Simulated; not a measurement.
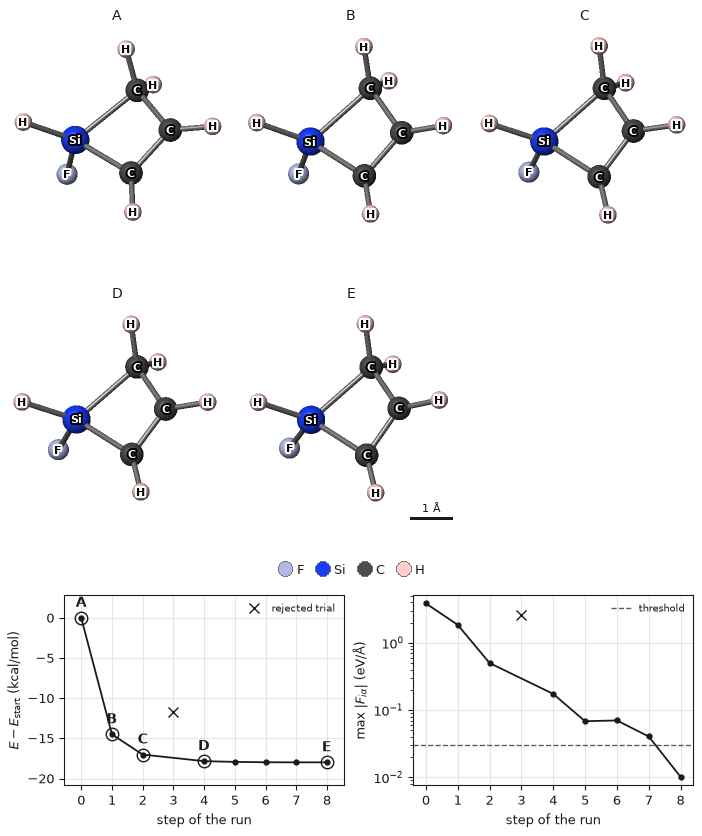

Frames of a relaxation of C$_{3}$H$_{5}$FSi (coarse preliminary run), marked on the history of the run. A ball-and-stick model, seen at a tilt.

The start comes from a force field.

Theory: RKS PBE-D4/def2-SVP.

Input file:
```yaml
crystal:
  periodic: [false, false, false]
  atoms:
    - {symbol: F, position_ang: [-2.260800, -0.121500, 0.686900]}
    - {symbol: Si, position_ang: [-0.796800, 0.394600, 0.811300]}
    - {symbol: C, position_ang: [0.342700, -1.021700, 0.581500]}
    - {symbol: C, position_ang: [0.937700, -0.613500, -0.606100]}
    - {symbol: C, position_ang: [0.055800, 0.664000, -0.855800]}
    - {symbol: H, position_ang: [-0.496100, 1.339500, 1.933800]}
    - {symbol: H, position_ang: [0.620600, -1.882300, 1.223900]}
    - {symbol: H, position_ang: [1.655100, -1.073300, -1.252900]}
    - {symbol: H, position_ang: [0.647900, 1.608800, -0.846500]}
    - {symbol: H, position_ang: [-0.623000, 0.654000, -1.673100]}
basis:
  gaussian: {orbitals: def2-SVP}
hamiltonian: {xc: pbe, dispersion: d4}
relax: {f_tol: 0.03, max_steps: 200}
```

Command:
```bash
dft run in.yaml --threads 4 --pin off --events-out ev --progress --plain --max-ram 10444MiB
```

Describe the path.

Over 7 accepted moves (8 points after the start) the energy falls by 18.0 kcal/mol. The largest force component goes from 3.9 to 0.01 eV/Å. The line search rejected the trial step at point 3 of the run, counted from 0. The largest move after the best rigid fit is that of F1, 0.30 Å. By element the largest moves are F 0.30 Å, H 0.24 Å, C 0.13 Å, Si 0.06 Å. Among the contacts that change: F1–Si2 1.557 → 1.645 Å, C5–H10 1.062 → 1.110 Å, C4–C5 1.572 → 1.526 Å, C4–H8 1.070 → 1.109 Å. Bond angles that change, for instance: F1–Si2–H6 117.2° → 105.3°, C3–C4–C5 97.7° → 109.6°, F1–Si2–C3 108.6° → 119.6°. From step 0 to 1: H7 moves most (0.15 Å), energy −14.5 kcal/mol. From step 1 to 2: F1 moves most (0.10 Å), energy −2.51 kcal/mol. From step 2 to 4: F1 moves most (0.06 Å), energy −0.82 kcal/mol. From step 4 to 8: H8 moves most (0.12 Å), energy −0.15 kcal/mol.

```
step  E − E(0), kcal/mol  largest force component, eV/Å      note
   0                0.00                         3.8553          
   1              -14.50                         1.8510          
   2              -17.01                         0.5012          
   3              -11.70                         2.5681  rejected
   4              -17.84                         0.1742          
   5              -17.93                         0.0684          
   6              -17.97                         0.0702          
   7              -17.98                         0.0406          
   8              -17.98                         0.0102
```

Time and hardware: the run behind this (10 atoms in its input) took 8.5 s of wall time on 4 threads of Arm Neoverse V2. The host was shared, so the time is rough. The program was a development build.
